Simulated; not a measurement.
## Electronic structure of BFH₆OSi₂ (SMILES FBO[SiH2][SiH3]) in real space

Input file:

```
crystal:
  periodic: [false, false, false]
  atoms:
    - symbol: B
      position_ang: [1.144060, -2.524803, -0.729550]
    - symbol: F
      position_ang: [0.312397, -3.047108, 0.181428]
    - symbol: O
      position_ang: [0.774096, -1.443333, -1.428825]
    - symbol: Si
      position_ang: [-0.599791, -0.446744, -1.487141]
    - symbol: Si
      position_ang: [-2.263351, -1.130244, 0.032518]
    - symbol: H
      position_ang: [2.213424, -3.050170, -0.894609]
    - symbol: H
      position_ang: [-0.134879, 0.936722, -1.189576]
    - symbol: H
      position_ang: [-1.100165, -0.493298, -2.889330]
    - symbol: H
      position_ang: [-1.752113, -1.069250, 1.430624]
    - symbol: H
      position_ang: [-2.725833, -2.510789, -0.283725]
    - symbol: H
      position_ang: [-3.418151, -0.190386, -0.101878]
basis:
  gaussian:
    orbitals: def2-TZVPD
magnetization:
  spin_polarized: false
hamiltonian:
  xc: {name: PBE0}
output:
  forces: true
  orbitals: {seedname: orbitals}
```

Launched as:

```sh
dft run input.yaml --threads 2 --pin off --max-ram 4350MiB --events-out events.jsonl --progress --plain --runs-dir runs
```

Geometry: B3LYP-D3(BJ)/def2-SVP.

Method: isolated molecule in a Gaussian basis; Kohn-Sham density functional theory, functional PBE0.

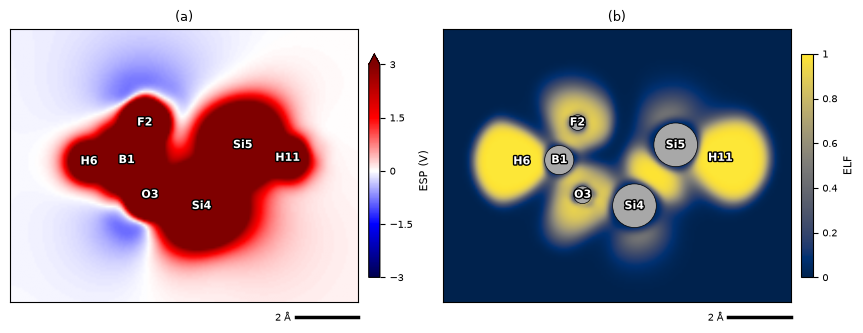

Figure 1. (a) molecular electrostatic potential; (b) electron localisation function on the plane of atoms F2, B1 and H6. Grey discs cover the atomic cores in the ELF map.

Q: What do the fields say about this system?

A: The plane passes through B, F, O, Si and H nuclei. B–F (1.34 Å): the ELF peaks at about 0.85 between the atoms (a polar covalent bond). B–O (1.34 Å): the ELF peaks at about 0.85 between the atoms (a short, strongly polar bond). Si–O (1.70 Å): the ELF peaks at about 0.85 between the atoms (a shared but strongly polarised pair). Si–Si (2.35 Å): the ELF peaks at about 1 between the atoms; localised, covalent bonding. B–H (1.20 Å): the ELF climbs to about 1 towards the hydrogen, as it does in any bond to H; an ordinary covalent bond to hydrogen. The ELF also peaks beside O3 and F2, away from the bonds: lone-pair regions. In this plane, outside the dense part of the molecule, the potential is most negative (−0.9 V) near O3.

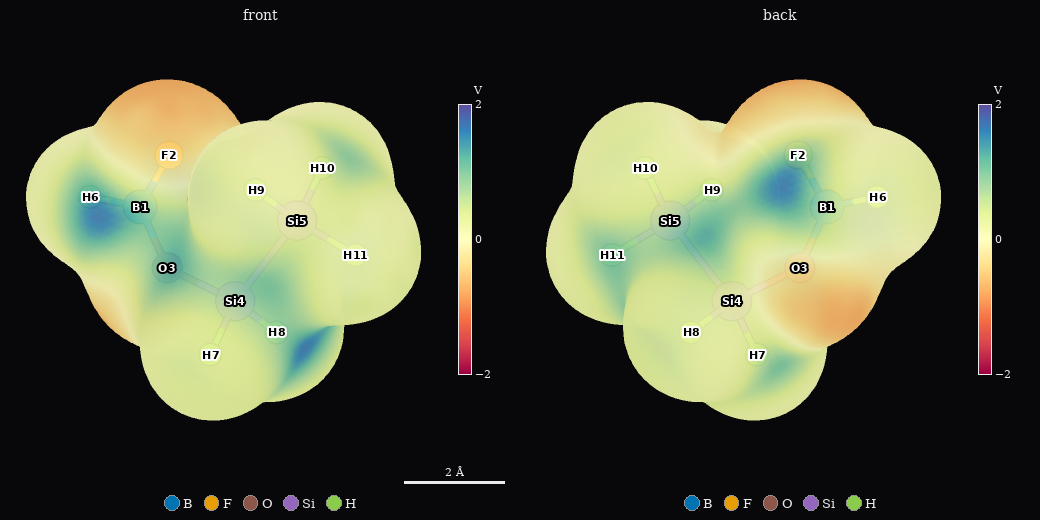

Figure 2. The molecular electrostatic potential painted on the density surface at 0.002 e/bohr³, seen from the front and from behind; the colour scale runs from red (negative) to blue (positive).

Q: Describe the electrostatic potential map.

A: The most negative region (about −0.8 V) lies over F2 and O3, the most positive (about +1.6 V) over B1 and Si4.

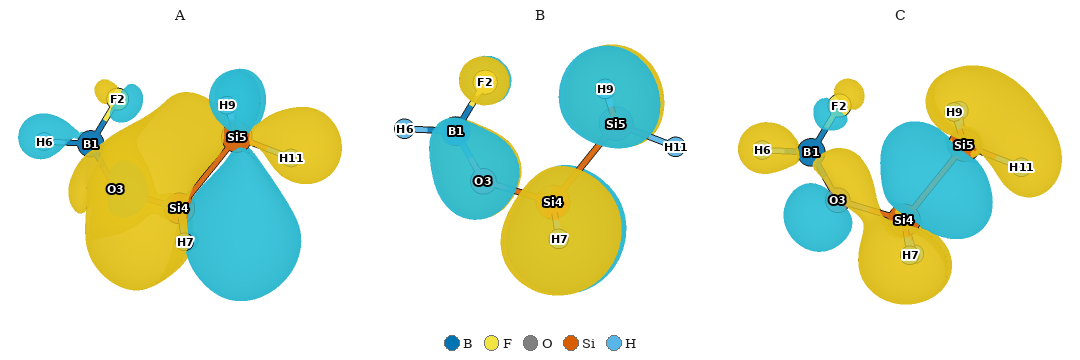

Figure 3. Three frontier orbitals at ±0.05 Å⁻³ᐟ² (yellow and cyan are the two phases), in no order.

Q: Which picture is the HOMO−1, the HOMO and the LUMO?

A: B is the HOMO−1 (−9.43 eV). It lies mainly on Si4 (about 25 %), H8 (about 20 %), H7 (about 20 %), O3 (about 15 %) and Si5 (about 10 %). C is the HOMO (−8.26 eV). Its weight (Hirshfeld) is mainly on Si5 (about 35 %), Si4 (about 30 %) and O3 (about 10 %). A is the LUMO (−0.54 eV). By Hirshfeld shares it lies mainly on Si4 (about 45 %), Si5 (about 20 %), O3 (about 5 %) and B1 (about 5 %).

Q: What is the HOMO–LUMO gap?

A: 7.72 eV between the orbital energies.

Time and hardware: the run behind this (11 atoms in its input) took 11 s on 2 threads of Intel Xeon Platinum 8259CL (Skylake/Cascade Lake). The host was shared, so the time is rough. The program was a development build.
